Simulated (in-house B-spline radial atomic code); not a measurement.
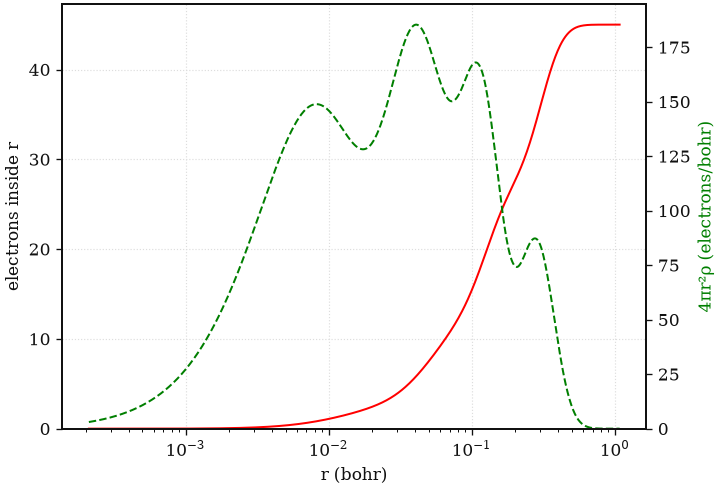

The Am⁵⁰⁺ ion in the configuration [Ne] 3s2 3p5 3d10 4s2 4p6 4d10 (3p1/2: 1, 3p3/2: 4). Computed with an in-house B-spline radial code: Dirac-Hartree-Fock, average of configuration, Fermi nucleus, basis-set limit.

The plot shows the number of electrons inside radius r (solid) and the radial density 4πr²ρ (dashed).

What does the plot show?

The count levels off at 45 electrons. Half of them lie within 0.146 bohr, 90 % within 0.366 bohr and 99 % within 0.516 bohr. The radial density has minima at 0.017, 0.073 and 0.21 bohr, where the count stands at 2.1, 11.1 and 28.0; these part the shells that the density resolves.

The run behind this needed 0.47 s of wall time on one thread (processor not recorded).
